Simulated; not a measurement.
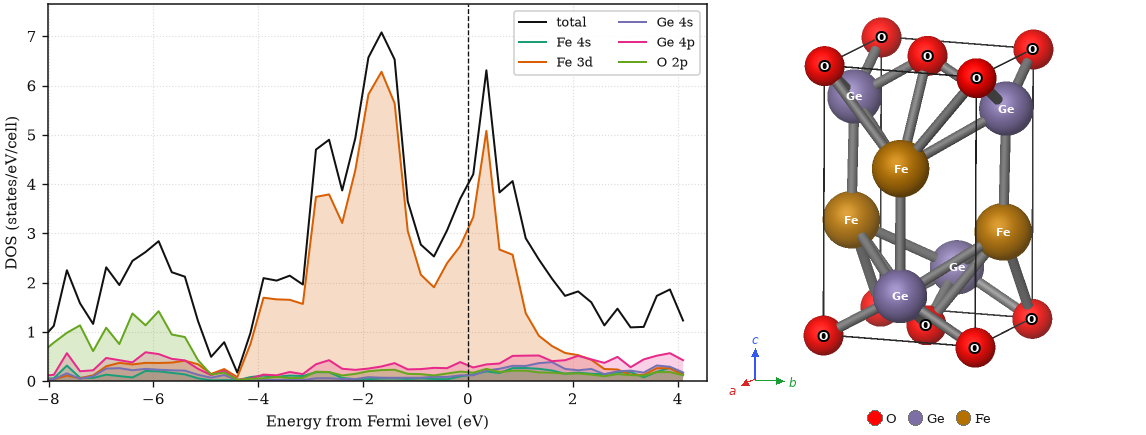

Density of states, beside the structure. Energies are counted from the Fermi level. The partial curves are projected on Löwdin-orthogonalised atomic shells.

Calculation on FeGeO, space group P1 (No. 1), 6 atoms in the cell, a cell with substituted atoms; a = 3.17 Å, b = 3.12 Å, c = 5.37 Å, α = 89.36°, β = 89.49°, γ = 90.94°.

Method: DFT with PBE, PAW plane waves, spin-orbit coupling, 6×6×4 k mesh, 420 eV cutoff, Methfessel-Paxton smearing of 0.012 eV.

**Metal or insulator, and how many states lie at the Fermi level?**

It is a metal. The density of states at the Fermi level is about 4 per eV and cell (mean within 0.25 eV), or 0.66 per atom.

**Where is the centre of the Fe 3d band?**

Over the range shown, the centre of the Fe 3d weight lies 1.4 eV below the Fermi level, and about 70 % of the shell is filled.

**What carries the states at the Fermi level?**

By projected weight, the states within 0.3 eV of the Fermi level are Fe 3d (80 %).

The run is magnetic, with a net spin moment of 3.8 μB a cell, so time reversal doesn't pair the spinor levels. The structure was built from a prototype or by substitution, so it need not be a known phase. The atoms aren't at rest in this cell (largest force 9.5 eV/Å), so the relaxed material can differ. The cell is at 96 GPa in this functional.

Cost: the run behind this (6 atoms in its input) took 4.7 min of wall time on 2 threads (processor not recorded). The program was a development build.
